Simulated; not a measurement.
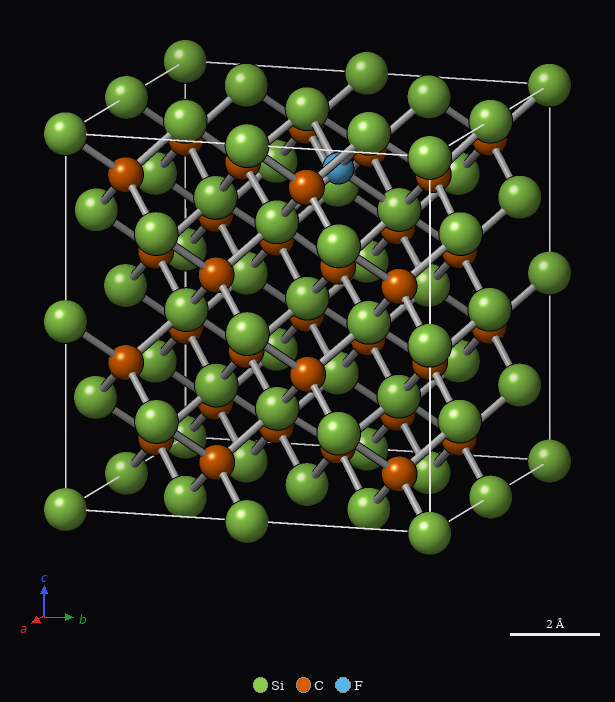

Figure 1. The structure as given in the input (ball-and-stick view of the cell of the calculation, seen slightly off an axis).

# Si$_{32}$C$_{32}$F: single-point calculation (part 1 of 2)

The run: single-point calculation of Si$_{32}$C$_{32}$F (defect cell, 65 atoms in the cell). Method and program: DFT, HSE06, PAW, plane waves (unnamed code).

**What the program printed**
```
Pseudopotentials: kind: paw
Functional definition: HSE06
  parameter a = 0.25
  parameter omega = 0.11/bohr
  exchange = pbe_x - a*pbe_x_sr(omega) + a*exact_x_sr(omega)
  correlation = pbe_c
Crystal: 65 atoms, lattice volume = 661.620 Å³
Basis set: ecut = 420 eV, 13037 PW (Γ), exchange–correlation on 120×120×120 points (8 copies of the dense FFT grid, shifted against one another)
Bands: 198, of which v1, the nominal top of the filled ones, is band 132 counted from 1 (131 counted from 0)
Symmetry: 1 space group operations
k-points: 1
Non-local potential: Si, projectors of the file, l = 0: 2, l = 1: 2, l = 2: 2
Non-local potential: C, projectors of the file, l = 0: 2, l = 1: 2, l = 2: 1
Non-local potential: F, projectors of the file, l = 0: 2, l = 1: 2, l = 2: 1
PAW form: soft (Blöchl's): semilocal exchange-correlation on the pseudo side does not see the compensation charge
PAW frozen core: Si, regenerated for the run's functional, and the local potential with it (the file was generated under x = pbe(κ = 0.804, μ = 0.2195149727645171), c = pbe(β = 0.06672455060314922))
PAW frozen core: C, regenerated for the run's functional, and the local potential with it (the file was generated under x = pbe(κ = 0.804, μ = 0.2195149727645171), c = pbe(β = 0.06672455060314922))
PAW frozen core: F, regenerated for the run's functional, and the local potential with it (the file was generated under x = pbe(κ = 0.804, μ = 0.2195149727645171), c = pbe(β = 0.06672455060314922))
PAW one-centre angular grid: Si, 110 points (default); XC on 64 Gauss nodes
PAW one-centre angular grid: C, 110 points (default); XC on 64 Gauss nodes
PAW one-centre angular grid: F, 110 points (default); XC on 64 Gauss nodes
Initial density: superposition of atomic densities (chi_scale 0.1, normalization cell, long waves kept (reshape's long-wave potential 0.93 eV rms))
Starting moments: Σ|m| = 1.001 μB on 11 of 65 sites
Initial wavefunctions: pseudopotential atomic-orbital guess
Functional: x = pbe(κ = 0.804, μ = 0.2195149727645171), c = pbe(β = 0.06672455060314922), warm-up for x = pbe(κ = 0.804, μ = 0.2195149727645171) + 0.25 (exact − pbe) at short range (hse, ω = 0.20786987370883472 Å⁻¹), c = pbe(β = 0.06672455060314922); HSE06 as pw.x's `hse` composes it (authors' and Libxc's form: `xc: wpbeh`)
SCF iter   1: F=—  HF=-29284.437030 eV  |F-HF|=—  |Δ(HF+E_count)|=         —  Δρ=1.16e-1 (↑1.16e-1 ↓1.15e-1)  dr2=5.96e2  dr2_m=2.63e-2  M=0.355 μB ∫|m|=0.397 μB  β_m=0.30  ethr=1.00e-1  ⟨swp⟩=5.0  Hψ=1495  notcnv=0
preconditioner: auto → Kerker (q_TF=auto, 2.339 Å⁻¹)  [metal: Δε(μ)=0.015 eV  Ē_g=12.909 eV  σ=0.010 eV  W_gap=0.35  n_scr=146 (ndim 8)  ℏωp=23.4 eV  f_vac=0.000  D(μ)=44.36/eV (n_scr^D=460)]
spin=Collinear: Kerker preconditioning applied to the charge; magnetization (m = ρ↑ − ρ↓) channel mixes plain (no charge-response kernel on spin).
SCF iter   2: F=—  HF=-29218.928017 eV  |F-HF|=—  |Δ(HF+E_count)|=    6.55e1  Δρ=5.44e-2 (↑5.44e-2 ↓5.35e-2)  dr2=9.50e1  dr2_m=2.92e-2  M=0.784 μB ∫|m|=0.801 μB  β_m=0.30  ethr=1.00e-1  ⟨swp⟩=4.0  Hψ=835  notcnv=0
preconditioner: auto → none  [insulator: Δε(μ)=0.039 eV  Ē_g=12.548 eV  σ=0.010 eV  W_gap=0.75  n_scr=146 (ndim 8)  ℏωp=23.3 eV  f_vac=0.000  D(μ)=25.64/eV (n_scr^D=202)]
SCF iter   3: F=—  HF=-29195.665759 eV  |F-HF|=—  |Δ(HF+E_count)|=    2.33e1  Δρ=2.45e-2 (↑2.15e-2 ↓2.45e-2)  dr2=2.06e1  dr2_m=1.13e-1  M=0.850 μB ∫|m|=0.876 μB  β_m=0.30  ethr=3.61e-2  ⟨swp⟩=6.0  Hψ=953  notcnv=0  defer=4
SCF iter   4: F=—  HF=-29192.683516 eV  |F-HF|=—  |Δ(HF+E_count)|=    2.98e0  Δρ=1.33e-2 (↑1.25e-2 ↓1.33e-2)  dr2=5.63e0  dr2_m=2.85e-2  M=0.865 μB ∫|m|=0.889 μB  β_m=0.30  ethr=7.82e-3  ⟨swp⟩=5.0  Hψ=925  notcnv=0
SCF iter   5: F=—  HF=-29192.029649 eV  |F-HF|=—  |Δ(HF+E_count)|=   6.54e-1  Δρ=9.00e-3 (↑8.47e-3 ↓9.00e-3)  dr2=1.95e0  dr2_m=1.56e-2  M=0.844 μB ∫|m|=0.864 μB  β_m=0.30  ethr=2.14e-3  ⟨swp⟩=7.0  Hψ=1072  notcnv=0
Mixer restart at iter 5: flushing history
spin-set hold released at iteration 5 (site moments contracting): the magnetisation degrees of freedom join the quasi-Newton model from the next iteration; the mixer history was flushed
SCF iter   6: F=—  HF=-29191.815352 eV  |F-HF|=—  |Δ(HF+E_count)|=   2.14e-1  Δρ=6.72e-3 (↑5.73e-3 ↓6.72e-3)  dr2=8.24e-1  dr2_m=1.26e-2  M=0.767 μB ∫|m|=0.801 μB  β_m=0.32  ethr=7.40e-4  ⟨swp⟩=6.0  Hψ=1122  notcnv=0
SCF iter   7: F=—  HF=-29191.746357 eV  |F-HF|=—  |Δ(HF+E_count)|=   6.90e-2  Δρ=4.28e-3 (↑3.78e-3 ↓4.28e-3)  dr2=3.62e-1  dr2_m=6.00e-3  M=0.905 μB ∫|m|=0.928 μB  β_m=0.36  ethr=3.13e-4  ⟨swp⟩=6.0  Hψ=1135  notcnv=0
iter 8 solved again at ethr=1.08e-5 eV; its pass at ethr=1.38e-4 eV (dr2=2.84e-2 eV) is discarded
SCF iter   8: F=—  HF=-29191.721367 eV  |F-HF|=—  |Δ(HF+E_count)|=   2.50e-2  Δρ=1.18e-3 (↑1.18e-3 ↓1.01e-3)  dr2=2.92e-2  dr2_m=1.57e-3  M=0.932 μB ∫|m|=0.974 μB  β_m=0.35  ethr=1.08e-5  ⟨swp⟩=3.0  Hψ=1895  notcnv=0
SCF iter   9: F=—  HF=-29191.719827 eV  |F-HF|=—  |Δ(HF+E_count)|=   1.54e-3  Δρ=5.69e-4 (↑4.81e-4 ↓5.69e-4)  dr2=5.58e-3  dr2_m=8.30e-4  M=0.946 μB ∫|m|=0.996 μB  β_m=0.36  ethr=1.08e-5  ⟨swp⟩=7.0  Hψ=1141  notcnv=0
SCF iter  10: F=—  HF=-29191.720224 eV  |F-HF|=—  |Δ(HF+E_count)|=   3.97e-4  Δρ=3.65e-4 (↑3.02e-4 ↓3.65e-4)  dr2=1.56e-3  dr2_m=4.11e-4  M=0.956 μB ∫|m|=1.013 μB  β_m=0.35  ethr=2.12e-6  ⟨swp⟩=6.0  Hψ=1064  notcnv=0
SCF iter  11: F=—  HF=-29191.720439 eV  |F-HF|=—  |Δ(HF+E_count)|=   2.15e-4  Δρ=2.44e-4 (↑1.67e-4 ↓2.44e-4)  dr2=1.69e-4  dr2_m=2.05e-4  M=0.962 μB ∫|m|=1.024 μB  β_m=0.48  ethr=5.91e-7  ⟨swp⟩=3.0  Hψ=716  notcnv=0
SCF iter  12: F=—  HF=-29191.720714 eV  |F-HF|=—  |Δ(HF+E_count)|=   2.75e-4  Δρ=1.30e-4 (↑9.36e-5 ↓1.30e-4)  dr2=1.55e-4  dr2_m=5.88e-5  M=0.966 μB ∫|m|=1.038 μB  β_m=0.45  ethr=6.44e-8  ⟨swp⟩=4.0  Hψ=988  notcnv=0
SCF iter  13: F=—  HF=-29191.720758 eV  |F-HF|=—  |Δ(HF+E_count)|=   4.40e-5  Δρ=6.13e-5 (↑4.36e-5 ↓6.13e-5)  dr2=3.95e-5  dr2_m=1.31e-5  M=0.968 μB ∫|m|=1.045 μB  β_m=0.49  ethr=5.90e-8  ⟨swp⟩=3.0  Hψ=782  notcnv=0
SCF iter  14: F=—  HF=-29191.720773 eV  |F-HF|=—  |Δ(HF+E_count)|=   1.52e-5  Δρ=4.44e-5 (↑2.66e-5 ↓4.44e-5)  dr2=4.31e-5  dr2_m=4.98e-6  M=0.969 μB ∫|m|=1.047 μB  β_m=0.41  ethr=1.50e-8  ⟨swp⟩=4.0  Hψ=814  notcnv=0
SCF iter  15: F=—  HF=-29191.720771 eV  |F-HF|=—  |Δ(HF+E_count)|=   2.00e-6  Δρ=2.04e-5 (↑1.25e-5 ↓2.04e-5)  dr2=1.96e-6  dr2_m=1.29e-6  M=0.969 μB ∫|m|=1.049 μB  β_m=0.45  ethr=1.50e-8  ⟨swp⟩=3.0  Hψ=700  notcnv=0
SCF iter  16: F=—  HF=-29191.720773 eV  |F-HF|=—  |Δ(HF+E_count)|=   2.04e-6  Δρ=8.46e-6 (↑6.49e-6 ↓8.46e-6)  dr2=7.05e-7  dr2_m=2.23e-7  M=0.969 μB ∫|m|=1.050 μB  β_m=0.44  ethr=7.47e-10  ⟨swp⟩=4.0  Hψ=964  notcnv=0
SCF iter  17: F=—  HF=-29191.720774 eV  |F-HF|=—  |Δ(HF+E_count)|=   2.65e-7  Δρ=3.72e-6 (↑3.33e-6 ↓3.72e-6)  dr2=1.00e-7  dr2_m=4.92e-8  M=0.969 μB ∫|m|=1.051 μB  β_m=0.48  ethr=2.68e-10  ⟨swp⟩=3.0  Hψ=822  notcnv=0
SCF iter  18: F=—  HF=-29191.720774 eV  |F-HF|=—  |Δ(HF+E_count)|=   8.38e-8  Δρ=2.55e-6 (↑1.68e-6 ↓2.55e-6)  dr2=1.22e-7  dr2_m=1.88e-8  M=0.969 μB ∫|m|=1.051 μB  β_m=0.43  ethr=3.82e-11  ⟨swp⟩=3.0  Hψ=841  notcnv=0
SCF iter  19: F=—  HF=-29191.720774 eV  |F-HF|=—  |Δ(HF+E_count)|=   4.90e-9  Δρ=1.06e-6 (↑1.06e-6 ↓9.81e-7)  dr2=2.28e-8  dr2_m=4.20e-9  M=0.969 μB ∫|m|=1.051 μB  β_m=0.42  ethr=3.82e-11  ⟨swp⟩=3.0  Hψ=749  notcnv=0
Initial density: handed on by an earlier stage of this run
Starting moments: Σ|m| = 1.001 μB on 11 of 65 sites; this step starts from the density that it was given
Initial wavefunctions: those handed on with the density
Functional: x = pbe(κ = 0.804, μ = 0.2195149727645171) + 0.25 (exact − pbe) at short range (hse, ω = 0.20786987370883472 Å⁻¹), c = pbe(β = 0.06672455060314922); HSE06 as pw.x's `hse` composes it (authors' and Libxc's form: `xc: wpbeh`)
Exchange kernel: α = 0.2500, screened, ω = 0.2079 Å⁻¹, Wigner–Seitz truncation, v(0) = 831.1619 eV·Å³, q-mesh 1×1×1, nearest image of the exchange supercell L = 8.71 Å, pair-density grid 45×45×45, without the augmentation charges, whose exchange is taken in its separable form (sized by the pseudopotential files, 60×60×60 at the most)
Frozen-core exchange: fock
preconditioner: auto → none  [insulator: Δε(μ)=0.315 eV  Ē_g=13.856 eV  σ=0.010 eV  W_gap=1.00  n_scr=146 (ndim 8)  ℏωp=23.3 eV  f_vac=0.000  D(μ)=0.00/eV (n_scr^D=0)]
  greatest PAW one-centre occupation: 0.947 electrons in one spin orbital (limit 2), on the F atom at site 64 (counted from 0), in its partial waves of l = 0
hybrid outer 1: dexx = +9.019e-2 eV, tail = 3.37e-5 eV
SCF iter   1: F=—  HF=-29211.643922 eV  |F-HF|=—  |Δ(HF+E_count)|=         —  Δρ=3.71e-5 (↑3.33e-5 ↓3.71e-5)  dr2=2.21e-4  dr2_m=3.77e-6  M=1.000 μB ∫|m|=1.204 μB  β_m=0.30  ethr=6.40e-8  ⟨swp⟩=6.0  Hψ=1344  notcnv=0
preconditioner: auto → none  [insulator: Δε(μ)=0.386 eV  Ē_g=13.859 eV  σ=0.010 eV  W_gap=1.00  n_scr=146 (ndim 8)  ℏωp=23.3 eV  f_vac=0.000  D(μ)=0.00/eV (n_scr^D=0)]
SCF iter   2: F=—  HF=-29211.643919 eV  |F-HF|=—  |Δ(HF+E_count)|=   2.35e-6  Δρ=2.32e-5 (↑2.20e-5 ↓2.32e-5)  dr2=2.09e-4  dr2_m=1.96e-6  M=1.000 μB ∫|m|=1.205 μB  β_m=0.44  ethr=6.20e-9  ⟨swp⟩=3.0  Hψ=676  notcnv=0
SCF iter   3: F=—  HF=-29211.647404 eV  |F-HF|=—  |Δ(HF+E_count)|=   3.48e-3  Δρ=2.03e-5 (↑1.77e-5 ↓2.03e-5)  dr2=1.05e-5  dr2_m=7.16e-7  M=1.000 μB ∫|m|=1.205 μB  β_m=0.44  ethr=1.31e-9  ⟨swp⟩=5.0  Hψ=1289  notcnv=0
SCF iter   4: F=—  HF=-29211.647402 eV  |F-HF|=—  |Δ(HF+E_count)|=   1.62e-6  Δρ=7.45e-6 (↑7.45e-6 ↓6.67e-6)  dr2=5.15e-6  dr2_m=1.19e-7  M=1.000 μB ∫|m|=1.206 μB  β_m=0.37  ethr=1.31e-9  ⟨swp⟩=3.0  Hψ=909  notcnv=0
SCF iter   5: F=—  HF=-29211.647402 eV  |F-HF|=—  |Δ(HF+E_count)|=   6.20e-7  Δρ=4.39e-6 (↑4.39e-6 ↓3.75e-6)  dr2=2.18e-6  dr2_m=6.79e-8  M=1.000 μB ∫|m|=1.206 μB  β_m=0.47  ethr=1.15e-9  ⟨swp⟩=3.0  Hψ=709  notcnv=0
SCF iter   6: F=—  HF=-29211.647420 eV  |F-HF|=—  |Δ(HF+E_count)|=   1.79e-5  Δρ=6.57e-6 (↑5.66e-6 ↓6.57e-6)  dr2=3.69e-7  dr2_m=1.41e-7  M=1.000 μB ∫|m|=1.206 μB  β_m=0.47  ethr=3.44e-11  ⟨swp⟩=5.0  Hψ=1567  notcnv=0
SCF iter   7: F=—  HF=-29211.647420 eV  |F-HF|=—  |Δ(HF+E_count)|=   4.13e-8  Δρ=1.89e-6 (↑1.59e-6 ↓1.89e-6)  dr2=9.11e-8  dr2_m=1.55e-8  M=1.000 μB ∫|m|=1.206 μB  β_m=0.52  ethr=3.44e-11  ⟨swp⟩=3.0  Hψ=920  notcnv=0
SCF iter   8: F=—  HF=-29211.647420 eV  |F-HF|=—  |Δ(HF+E_count)|=   1.42e-8  Δρ=7.56e-7 (↑6.80e-7 ↓7.56e-7)  dr2=9.23e-8  dr2_m=2.34e-9  M=1.000 μB ∫|m|=1.206 μB  β_m=0.46  ethr=6.58e-12  ⟨swp⟩=3.0  Hψ=860  notcnv=0
Mixer restart at iter 8: flushing history
SCF iter   9: F=—  HF=-29211.647420 eV  |F-HF|=—  |Δ(HF+E_count)|=   5.37e-7  Δρ=1.67e-6 (↑1.25e-6 ↓1.67e-6)  dr2=1.80e-8  dr2_m=1.07e-8  M=1.000 μB ∫|m|=1.206 μB  β_m=0.46  ethr=5.65e-12  ⟨swp⟩=5.0  Hψ=1338  notcnv=0
SCF iter  10: F=—  HF=-29211.647420 eV  |F-HF|=—  |Δ(HF+E_count)|=   4.33e-8  Δρ=1.44e-6 (↑1.07e-6 ↓1.44e-6)  dr2=9.41e-9  dr2_m=7.91e-9  M=1.000 μB ∫|m|=1.206 μB  β_m=0.73  ethr=2.97e-12  ⟨swp⟩=5.5  Hψ=1065  notcnv=0
SCF iter  11: F=—  HF=-29211.647420 eV  |F-HF|=—  |Δ(HF+E_count)|=   2.46e-8  Δρ=8.20e-7 (↑4.38e-7 ↓8.20e-7)  dr2=1.22e-8  dr2_m=1.85e-9  M=1.000 μB ∫|m|=1.206 μB  β_m=0.86  ethr=2.26e-12 (applied; sched 1.64e-12)  ⟨swp⟩=6.0  Hψ=1006  notcnv=0
SCF iter  12: F=—  HF=-29211.647420 eV  |F-HF|=—  |Δ(HF+E_count)|=   1.82e-8  Δρ=5.72e-7 (↑3.72e-7 ↓5.72e-7)  dr2=2.07e-8  dr2_m=5.69e-10  M=1.000 μB ∫|m|=1.207 μB  β_m=0.76  ethr=2.40e-12 (applied; sched 1.64e-12)  ⟨swp⟩=6.0  Hψ=1071  notcnv=0
SCF iter  13: F=—  HF=-29211.647420 eV  |F-HF|=—  |Δ(HF+E_count)|=   1.08e-9  Δρ=4.60e-7 (↑2.46e-7 ↓4.60e-7)  dr2=5.93e-9  dr2_m=4.51e-10  M=1.000 μB ∫|m|=1.207 μB  β_m=0.76  ethr=2.08e-12 (applied; sched 1.64e-12)  ⟨swp⟩=5.5  Hψ=924  notcnv=0
SCF iter  14: F=—  HF=-29211.647420 eV  |F-HF|=—  |Δ(HF+E_count)|=   3.14e-9  Δρ=3.46e-7 (↑1.36e-7 ↓3.46e-7)  dr2=2.31e-9  dr2_m=2.28e-10  M=1.000 μB ∫|m|=1.207 μB  β_m=0.81  ethr=1.96e-12 (applied; sched 1.64e-12)  ⟨swp⟩=5.0  Hψ=863  notcnv=0
SCF iter  15: F=—  HF=-29211.647420 eV  |F-HF|=—  |Δ(HF+E_count)|=   6.53e-9  Δρ=2.79e-7 (↑1.54e-7 ↓2.79e-7)  dr2=3.20e-9  dr2_m=9.07e-11  M=1.000 μB ∫|m|=1.207 μB  β_m=0.66  ethr=2.06e-12 (applied; sched 1.00e-12)  ⟨swp⟩=3.5  Hψ=904  notcnv=0
SCF iter  16: F=-29211.647420 eV  HF=-29211.647420 eV  |F-HF|=6.22e-10  |Δ(HF+E_count)|=   2.04e-9  Δρ=1.23e-7 (↑1.06e-7 ↓1.23e-7)  dr2=7.42e-10  dr2_m=3.92e-11  M=1.000 μB ∫|m|=1.207 μB  ethr=2.06e-12 (applied; sched 1.00e-12)  ⟨swp⟩=3.5  Hψ=895  notcnv=0
SCF 3 converged in 16 iterations: F = -29211.647420 eV  dr2 = 7.42e-10
  Residual-converged pass: ⟨swp⟩=3.0  Hψ=762  notcnv=0  max |occ|·‖R‖ = 1.7e-7 eV (tolerance 2.7e-7 eV)  dr2=7.48e-10  dr2_m=4.00e-11  dr2_onsite=4.87e-12  max |Δocc| = 9.9e-18
hybrid outer 2: dexx = +2.278e-6 eV, tail = 1.07e-8 eV, Δε = 1.24e-3 eV (about 7.78e-5 eV left of the loop's levels), ΔF = 4.77e-3 eV/Å (tail 5.89e-4)
WARN: the filled states extend beyond the cell (their overlap across the Brillouin zone is 0.018, against 0 in a metal and nearly 1 for localised states). With one k-point a hybrid's gap, moments and forces can then be wrong. Use a denser k-mesh, or a larger cell for a defect
NSCF: frozen V_eff on 1 k-points
this state was not tested for a lower state beside it, because the functional holds exact exchange (a hybrid, or Hartree-Fock), whose exchange loop this test does not read (fock_operator); the stability check (scf.self_checks: high) cannot read this state: a pseudopotential is PAW: the check reads norm-conserving sets alone
hybrid SCF converged: 2 outer / 26 inner (+22 warm-up), last move |dexx| = 2.28e-6 eV, tail = 1.07e-8 eV
Magnetization: 1.0000 μB (132.0000 up, 131.0000 down)
Absolute magnetization: 1.2108 μB (∫|ρ↑−ρ↓|, with the PAW one-centre terms)
Spin contamination: 0.0015 ħ² per cell (⟨S²⟩ above its minimum at these occupations)
Per-site moments (μB) at R_I (Å): [(0.0011828695856738712, 0.7730749472524383), (0.0007795549364955842, 0.7764478466589219), (0.00045230644225408316, 0.7608527265277157), (0.0007499727997291721, 0.7737324303170574), (0.0008587326639649439, 0.7619033122892753), (0.0011932078824190716, 0.7743761036038365), (0.00031665327632215295, 0.7802908383221858), (0.00034415063949439146, 0.7630792437576669), (0
Free energy (F): -29211.647420 eV
Harris-Foulkes:  -29211.647420 eV  (|F-HF|=6.22e-10)
Internal energy: -29211.647420 eV  (E = F + TS)
E sigma→0 (E₀):  -29211.647420 eV
Fermi energy:    8.997849 eV
--- Per-component energies (eV) ---
  E_band       = 605.460978
  E_kinetic    = 4568.362072
  E_local      = -4133.370882  (includes V_loc(G=0)·N_el)
  E_nonlocal   = 1694.288298
  E_hartree    = 1384.832093
  E_xc         = -2810.400374
  E_vxc        = -2913.131539  (∫ρ·V_xc dr)
  E_exx        = -513.771577  (= α·E_x^exact, valence–valence)
  E_paw        = -19938.822395  (= ΣΔE_a)
  E_vpaw       = -352.810563  (= ΣTr[D̂ρ^β])
  E_aug_tail   = 0.002462  (compensation charges beyond the density's cutoff)
  E_ewald      = -9460.294213
  E_core_change = -2.472904  (= ΣΔE_core)
  E_smearing   = -0.000000  (= −TS)
  E_closure    = -0.000000  (closes the sum)
  Σ components = -29211.647420   (vs F -29211.647420, Δ=0.00e0)
```

Timing: the HSE06 single point behind this (65 atoms in its input) took 2.5 min of wall time on 8 threads of Intel Xeon 6975P-C. Command: `dft run in.yaml --threads 8 --pin off --max-ram 13300MiB --runs-dir r --events-out ev --progress --plain`. The host was shared, and the unnamed code was a development build.
